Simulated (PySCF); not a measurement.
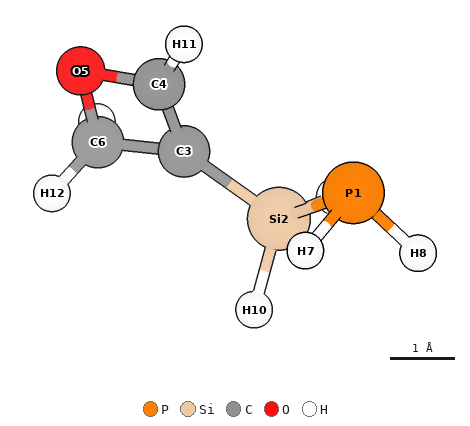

Figure 1. The structure (ball-and-stick view, seen at a tilt; atoms are numbered from 1 in the order of the input). Bond lengths as drawn: C–C 1.35 to 1.52 Å, C–H 1.09 to 1.10 Å, C–O 1.36 to 1.45 Å, C–Si 1.84 Å, H–P 1.43 Å, H–Si 1.50 Å and P–Si 2.27 Å.

## What a change does: excited-state calculation on C$_{3}$H$_{7}$OPSi

System: C$_{3}$H$_{7}$OPSi, SMILES P[SiH2]C1=COC1.
Method of run A: TDDFT PBE0/def2-SVP, vertical, gas phase, core orbitals frozen in the response (PySCF 2.14.0).

The geometry comes from this level: PBE0-D3(BJ)/def2-SVP. Text and figures count atoms from 1; the logs count them from 0 in places.

Input file, run A:
```
{"job": {"kind": "uv", "xc": "PBE0", "basis": "def2-SVP"}, "charge": 0, "multiplicity": 1}
P      2.534440     0.627404    -0.570275
Si     0.979116    -0.855079     0.148724
C     -0.653603    -0.053481    -0.141499
C     -1.105766     1.003728    -0.854154
O     -2.428094     0.954245    -0.547811
C     -2.104909    -0.205873     0.266186
H      2.533342     1.373821     0.647778
H      3.645161    -0.185661    -0.187168
H      1.156442    -2.109867    -0.650067
H      1.127522    -1.225330     1.591851
H     -0.709088     1.773408    -1.523101
H     -2.350678    -0.018311     1.322786
H     -2.636786    -1.095803    -0.104156
```

The first line tells a small driver script what to run in PySCF; the rest is the geometry in Å.

Command:
```bash
OMP_NUM_THREADS=1 python <driver script> task.json out
```

Hardware: 1 CPU thread, shared host.

Output (run A):
```
coarse grid: 11936 points
cycle   1  E = -823.5576417360  dE =  6.677e-01  |g| = 5.170e-01  |ddm| = 3.648e+00
cycle   2  E = -823.4956989926  dE =  6.194e-02  |g| = 7.750e-01  |ddm| = 1.095e+00
cycle   3  E = -823.6116483632  dE = -1.159e-01  |g| = 1.076e-01  |ddm| = 6.495e-01
cycle   4  E = -823.6134346567  dE = -1.786e-03  |g| = 5.739e-02  |ddm| = 1.402e-01
cycle   5  E = -823.6142279296  dE = -7.933e-04  |g| = 1.337e-02  |ddm| = 6.023e-02
cycle   6  E = -823.6142730201  dE = -4.509e-05  |g| = 4.097e-03  |ddm| = 1.867e-02
cycle   7  E = -823.6142776138  dE = -4.594e-06  |g| = 4.400e-04  |ddm| = 4.968e-03
final grid: 106288 points
cycle   8  E = -823.7207730288  dE = -7.195e-06  |g| = 1.005e-02  |ddm| = 2.618e-02
cycle   9  E = -823.7207333850  dE =  3.964e-05  |g| = 1.739e-02  |ddm| = 2.065e-02
cycle  10  E = -823.7207932834  dE = -5.990e-05  |g| = 1.906e-03  |ddm| = 1.345e-02
cycle  11  E = -823.7207942286  dE = -9.451e-07  |g| = 2.531e-04  |ddm| = 2.081e-03
cycle  12  E = -823.7207942429  dE = -1.436e-08  |g| = 1.018e-04  |ddm| = 3.751e-04
cycle  13  E = -823.7207942456  dE = -2.690e-09  |g| = 1.714e-05  |ddm| = 1.224e-04
cycle  14  E = -823.7207942457  dE = -6.730e-11  |g| = 5.545e-06  |ddm| = 2.731e-05
converged SCF energy = -823.7207942457

Static polarisability (au): isotropic 80.687, principal 61.480 83.494 97.086

Singlet excitations
state   eV       nm        f      main configurations
  1   5.9981    206.7   0.19991   H->L 0.87
  2   6.2986    196.8   0.01143   H-1->L 0.77, H->L+1 0.16
  3   6.4449    192.4   0.05867   H->L+1 0.71, H-1->L 0.17
  4   6.5507    189.3   0.01136   H->L+2 0.49, H->L+3 0.37
  5   6.7478    183.7   0.00283   H->L+3 0.56, H->L+2 0.37
  6   6.9298    178.9   0.03686   H-1->L+1 0.53, H-1->L+2 0.34
  7   7.1957    172.3   0.01632   H-1->L+3 0.53, H-2->L 0.28, H-1->L+2 0.09
  8   7.2594    170.8   0.00487   H-2->L 0.49, H-1->L+3 0.38
  9   7.3826    167.9   0.01011   H->L+4 0.60, H->L+5 0.16
 10   7.4156    167.2   0.16964   H-1->L+2 0.43, H-1->L+1 0.30

Triplet excitations (Tamm-Dancoff, eV): 3.7761 5.6929 5.8200 6.2012
```

For run B the input was changed thus:
```diff
-"basis": "def2-SVP"
+"basis": "def2-TZVP"
```

How does run B compare with run A?

The total energy of run B is 272.0 kcal/mol lower, which measures the change of settings and not a stability. The HOMO goes from −6.78 to −6.85 eV. The LUMO goes from −0.16 to −0.29 eV. The dipole moment goes from 1.17 to 0.99 D. The lowest excitation goes from 6.00 to 5.79 eV. The strongest computed line goes from 6.00 to 6.97 eV (the strongest in each run, whichever transition that is). The number of SCF iterations is the same. The basis functions go from 127 to 240.

Output (run B):
```
coarse grid: 11936 points
cycle   1  E = -824.1018980367  dE =  6.966e-01  |g| = 5.484e-01  |ddm| = 2.776e+00
cycle   2  E = -824.0305627478  dE =  7.134e-02  |g| = 8.352e-01  |ddm| = 1.131e+00
cycle   3  E = -824.1575859062  dE = -1.270e-01  |g| = 1.216e-01  |ddm| = 7.636e-01
cycle   4  E = -824.1595063248  dE = -1.920e-03  |g| = 6.908e-02  |ddm| = 1.190e-01
cycle   5  E = -824.1606087190  dE = -1.102e-03  |g| = 1.491e-02  |ddm| = 5.100e-02
cycle   6  E = -824.1606571252  dE = -4.841e-05  |g| = 5.761e-03  |ddm| = 1.374e-02
cycle   7  E = -824.1606654533  dE = -8.328e-06  |g| = 6.974e-04  |ddm| = 4.664e-03
final grid: 106288 points
cycle   8  E = -824.1542073704  dE = -3.055e-05  |g| = 1.095e-02  |ddm| = 4.278e-02
cycle   9  E = -824.1541665494  dE =  4.082e-05  |g| = 1.841e-02  |ddm| = 1.704e-02
cycle  10  E = -824.1542281335  dE = -6.158e-05  |g| = 2.358e-03  |ddm| = 1.181e-02
cycle  11  E = -824.1542293749  dE = -1.241e-06  |g| = 4.556e-04  |ddm| = 2.020e-03
cycle  12  E = -824.1542294163  dE = -4.141e-08  |g| = 1.669e-04  |ddm| = 3.641e-04
cycle  13  E = -824.1542294231  dE = -6.812e-09  |g| = 3.967e-05  |ddm| = 1.527e-04
cycle  14  E = -824.1542294235  dE = -3.668e-10  |g| = 7.738e-06  |ddm| = 3.268e-05
converged SCF energy = -824.1542294235

Static polarisability (au): isotropic 90.302, principal 69.107 92.582 109.216

Singlet excitations
state   eV       nm        f      main configurations
  1   5.7893    214.2   0.12001   H->L 0.74, H->L+1 0.20
  2   6.1022    203.2   0.07283   H->L+1 0.62, H-1->L 0.18, H->L 0.14
  3   6.1784    200.7   0.00125   H->L+2 0.62, H->L+3 0.21, H-1->L 0.09
  4   6.2657    197.9   0.06895   H-1->L 0.67, H->L+1 0.11
  5   6.3598    194.9   0.00209   H->L+3 0.69, H->L+2 0.20
  6   6.4952    190.9   0.03878   H-1->L+2 0.42, H-1->L+1 0.40, H->L+2 0.08
  7   6.7820    182.8   0.06376   H-1->L+3 0.46, H-1->L+2 0.20, H->L+4 0.15
  8   6.8205    181.8   0.01725   H->L+4 0.64, H-1->L+3 0.15, H->L+5 0.12
  9   6.9670    178.0   0.13993   H-1->L+3 0.35, H-1->L+1 0.29, H-1->L+2 0.23
 10   7.0795    175.1   0.00968   H->L+5 0.57, H-2->L 0.20, H->L+4 0.09

Triplet excitations (Tamm-Dancoff, eV): 3.7615 5.4179 5.5124 5.8609
```

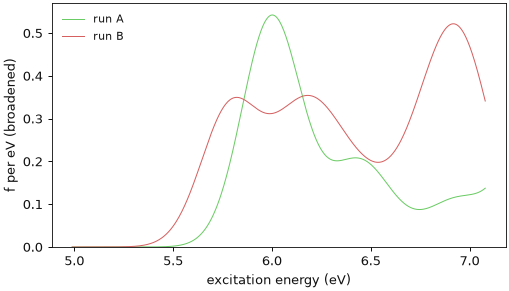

Figure 2. Absorption of the two runs from their computed states, each broadened by a Gaussian of 0.35 eV full width; the range ends where the shorter list of states ends.

The two runs side by side:

| quantity | run A | run B |
| --- | --- | --- |
| outcome | converged | converged |
| total energy (hartree) | −823.720794 | −824.154229 |
| HOMO (eV) | −6.78 | −6.85 |
| LUMO (eV) | −0.16 | −0.29 |
| dipole moment (D) | 1.17 | 0.99 |
| lowest excitation (eV) | 6.00 | 5.79 |
| SCF iterations | 14 | 14 |
| strongest computed line (eV) | 6.00 | 6.97 |
| basis functions | 127 | 240 |
| wall time (shared host) | 16 s | 44 s |

Hardware for the timed runs behind this: one thread of Arm Neoverse V1. The machines were shared with other jobs.
